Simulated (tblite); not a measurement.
C4H8ClFSi2: frequency calculation

C4H8ClFSi2, SMILES CC#C[Si@@](F)([SiH3])CCl, computed with GFN2-xTB harmonic vibrations, gas phase (tblite 0.8.0).

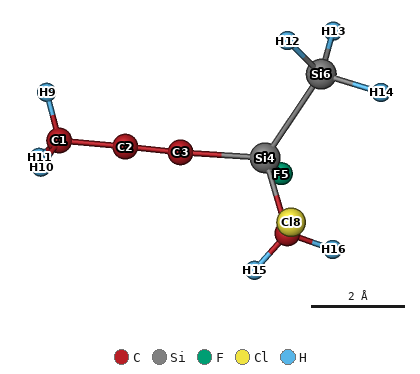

Fig. 1: The input geometry (ball-and-stick view, seen at a tilt; atoms are numbered from 1 in the order of the input).

### The input
```
{"job": {"kind": "ir", "xc": "GFN2-xTB", "basis": "xTB"}, "charge": 0, "multiplicity": 1}
C     -3.276248    -1.217906     0.431067
C     -1.945181    -0.782635     0.083277
C     -0.830065    -0.435479    -0.218868
Si     0.856797     0.168739    -0.654273
F      1.037211    -0.199852    -2.233718
Si     1.333677     2.394997    -0.277762
C      2.113928    -1.029240     0.164809
Cl     2.399375    -0.557804     1.865438
H     -3.924194    -0.353241     0.572807
H     -3.249822    -1.797676     1.353360
H     -3.682096    -1.838624    -0.367249
H      0.562084     2.901847     0.858729
H      0.988506     3.209967    -1.446705
H      2.755979     2.608384     0.006345
H      1.769934    -2.061252     0.182431
H      3.082517    -1.001282    -0.331100
```

The first line tells a small driver script what to run in tblite; the rest is the geometry in Å.

### The program's output
```
mode    cm-1     km/mol
  1      17.8      0.61
  2      19.1      0.32
  3      31.8      0.25
  4      53.7      0.58
  5      62.7      0.91
  6      95.3      1.87
  7     141.4      4.87
  8     157.8      8.01
  9     201.1     10.84
 10     230.0     56.62
 11     261.8     25.00
 12     321.8     10.63
 13     329.8      9.22
 14     410.2      8.67
 15     461.6     24.38
 16     465.0     34.22
 17     588.1     49.51
 18     664.5     53.27
 19     723.8    195.45
 20     755.6    165.06
 21     758.9    109.90
 22     787.8    391.49
 23     791.0    211.52
 24     798.4    161.31
 25    1012.7      7.39
 26    1013.0      6.65
 27    1089.1      6.55
 28    1110.8      4.08
 29    1190.2      0.49
 30    1380.1      4.44
 31    1433.1      7.00
 32    1443.1      7.87
 33    1443.5      7.97
 34    2239.9    332.03
 35    2240.8    257.31
 36    2256.9    263.29
 37    2315.2    281.60
 38    2985.3      7.66
 39    2991.0      7.97
 40    3006.1     14.13
 41    3007.6     12.74
 42    3012.8     17.76
```

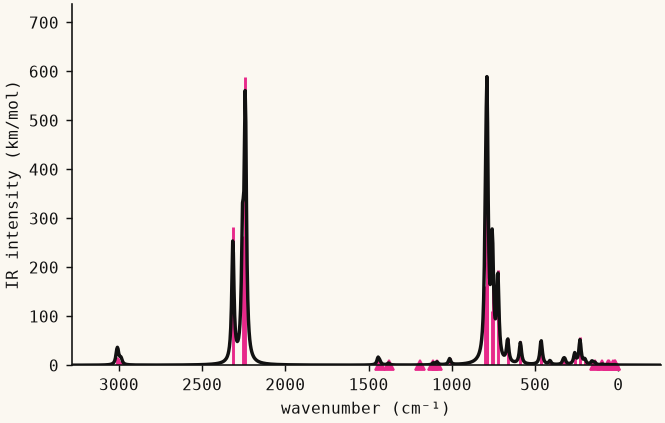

Fig. 2: Harmonic infrared spectrum, unscaled: sticks (degenerate modes added up, dark ones marked on the axis) with a Lorentzian envelope of 16 cm⁻¹ full width, scaled to the tallest stick. 42 modes from 18 to 3013 cm⁻¹, none imaginary. The strongest line is at 2240 cm⁻¹ (589 km/mol).

### Summary

| quantity | value |
| --- | --- |
| outcome | converged |
| total energy | −690.2708 eV |
| zero-point energy | 63.3310 kcal/mol |
| hardware | 1 CPU thread, shared host |
| peak memory | 0.17 GiB |
